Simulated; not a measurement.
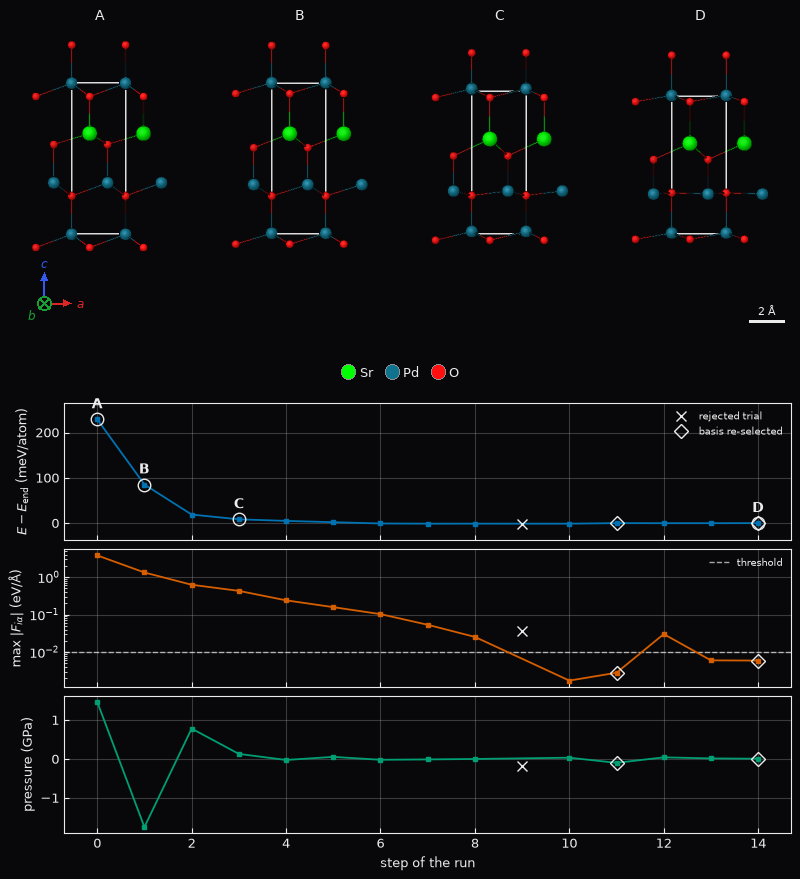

Frames of a relaxation of solid SrPd2O3 (built on the MnCd2Te3-156 type type), marked on the history of the run. The picture is a ball-and-stick view of the cell of the calculation, seen along the b axis.

Level of theory: DFT, PBEsol, plane waves, PAW.

Input
```yaml
crystal:
  lattice:
    - [3.5797258, 0.0, 0.0]
    - [-1.7898629, 3.10013348, 0.0]
    - [0.0, 0.0, 8.69956667]
  atoms:
    - { symbol: Sr, position: [0.33333333, 0.66666667, 0.66410858] }
    - { symbol: Pd, position: [0.0, 0.0, 0.99686164] }
    - { symbol: Pd, position: [0.66666667, 0.33333333, 0.33764196] }
    - { symbol: O, position: [0.0, 0.0, 0.25037032] }
    - { symbol: O, position: [0.66666667, 0.33333333, 0.59208768] }
    - { symbol: O, position: [0.33333333, 0.66666667, 0.90892982] }
kpoints:
  mp_grid: { grid: [6, 6, 4] }
hamiltonian:
  xc: pbesol
scf:
  occupations: { method: fermi_dirac, width: 0.03 }
relax:
  f_tol: 0.01
  cell: {}
  max_steps: 120
```

Launched with:
```bash
dft run input.yaml --threads 2 --pin off --max-ram 2211MiB --backend cpu --events-out ev --progress --plain --runs-dir out
```

What happens along the run?

The energy falls by 229 meV per atom in 11 accepted moves (14 points after the start). Largest force component: 3.8 eV/Å at the start, 0.0059 eV/Å at the end. The pressure goes from 1.47 to 0.01 GPa. The line search rejected the trial step at point 9 of the run. At 2 points the geometry stayed and the basis and grid were re-selected for the new cell (energy shift of 1.3 meV per atom at most each time). O5 moves most relative to the cell: 0.41 Å along −c. By element the largest moves are O 0.41 Å, Pd 0.39 Å, Sr 0.06 Å. Cell: a = b 3.580 → 3.623 Å (+1.2 %), c 8.700 → 7.924 Å (−8.9 %). Volume −6.7 %. Some distances before and after: Sr1–O6 2.130 → 2.402 Å, Pd3–O5 2.214 → 1.993 Å, Sr1–O5 2.160 → 2.288 Å, Pd2–O4 2.205 → 2.317 Å. Among the angles between lasting bonds that change: Pd2–O4–Pd3 110.2° → 87.9°, O4–Pd3–O5 110.2° → 87.9°, Pd3–O4–Pd3 108.8° → 119.9°. The space group stays P3m1 (No. 156). From step 0 to 1: O6 moves most (0.19 Å), volume +0.5 %, energy −144 meV per atom. From step 1 to 3: Pd3 moves most (0.22 Å), volume −4.2 %, energy −76.8 meV per atom. From step 3 to 14: O4 moves most (0.23 Å), volume −3.1 %, energy −8.4 meV per atom.

```tsv
step	E − E(0), meV/atom	largest force component, eV/Å	pressure, GPa	volume, Å³/atom	note
0	0.00	3.8189	1.47	16.091	
1	-143.87	1.3345	-1.75	16.169	
2	-210.17	0.6276	0.78	15.502	
3	-220.69	0.4307	0.13	15.487	
4	-224.17	0.2408	-0.03	15.421	
5	-227.03	0.1583	0.05	15.277	
6	-229.86	0.1030	-0.02	15.075	
7	-230.29	0.0535	-0.01	15.042	
8	-230.26	0.0254	0.00	15.064	
9	-230.24	0.0370	-0.17	15.060	rejected
10	-230.32	0.0017	0.03	15.046	
11	-229.07	0.0028	-0.10	15.046	same geometry, new basis
12	-229.23	0.0302	0.04	15.007	
13	-229.22	0.0060	0.02	15.014	
14	-229.09	0.0059	0.01	15.014	same geometry, new basis
```

Timing: the PBEsol relaxation behind this (6 atoms in its input) took 60 s (wall time) on 2 threads of Arm Neoverse V2, with a peak memory of 0.37 GiB. The host was shared, so the time is rough. The program was a development build.
